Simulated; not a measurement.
# ZrB2/WS2/NbB2: predicting the current at a higher bias

How it was computed: unnamed code, plane waves with PAW datasets, PBE. The lower electrode is ZrB2 (AlB2 0001), the upper NbB2 (AlB2 0001) and the barrier 3 atomic planes of WS2 (3R layers), 8.6 Å between the electrodes' last planes; the interfaces come from a short slab relaxed first (with D3(BJ) where the barrier is layered). Density and potential are solved under bias with the ions held; a positive bias raises the lower lead's Fermi level. The zero-bias conductance is G₀ = 3.09e13 S/m². The mesh check is the change of the current on every other mesh point.

Runs in hand:

| V (V) | J (ampere/m²) | J / G₀V | mesh check (%) | lead misfit (meV) |
| --- | --- | --- | --- | --- |
| −0.50 | −7.16e12 | 0.4638 | 21 | 85 |
| +0.50 | 1.43e13 | 0.9262 | 11 | 86 |

Q: Write J = G₀V (1 + aV + bV²), the first terms of a series in the bias, fix a and b from the two rows, and predict J at +0.8 V.

A: The odd part gives a = (0.9262 − 0.4638) / (2 × 0.5) = 0.462 V⁻¹, and the even part b = ((0.9262 + 0.4638) / 2 − 1) / 0.5² = −1.220 V⁻². At 0.8 V the bracket is 1 + (0.370) + (−0.781) = 0.589, so J = 1.45e13 ampere/m².

What the calculation gave: The run gave 2.06e13 ampere/m² (J / G₀V = 0.833), with a mesh check of 10 %. The prediction is 0.707 times that, too low by 29 %. A simple tunnel barrier gives b > 0; here it is negative. Whether higher terms of the series or mesh errors of the fitted rows make the miss wasn't traced.

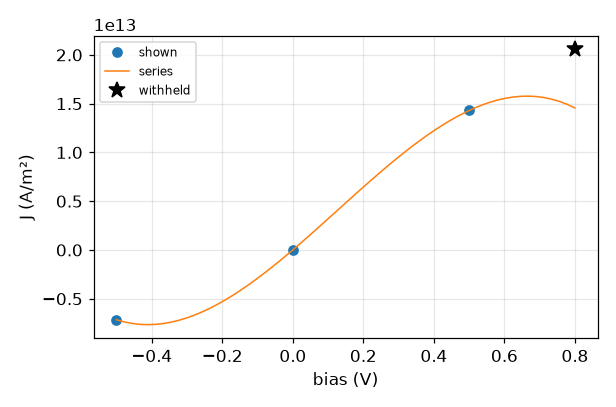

Series and withheld point.

**Limits.** The interfaces are ideal, one cell wide, strained to a common net and relaxed from one registry with their symmetry kept. No spin-orbit coupling, phonons, disorder or image charges enter. The rows shown are chosen by tests on error estimates (under 100 to 120 %), lead steps (under 150 meV, though the program warns over 25), intact interfaces and, for fits, a steady trend in the rows shown; the data set holds 87 series of this kind, and not all pass.

Wall times in the study that this comes from, which may hold more runs than are used here (cutoff 420 eV), all on 4 threads of Arm Neoverse V1, shared host:

| run | level | formula | atoms | k-mesh | wall time |
| --- | --- | --- | --- | --- | --- |
| cell relaxation | PBE+D3(BJ) | ZrB2 | 3 | 12×12×9 | 3.4 s |
| cell relaxation | PBE+D3(BJ) | NbB2 | 3 | 12×12×10 | 4 s |
| relaxation of atoms | PBE+D3(BJ) | ZrNbB4WS2 | 18 | 8×8×1 | 49 s |
| SCF and current under bias | PBE | Zr7Nb7B32WS2 | 49 | 12×12×1 | 30 min |
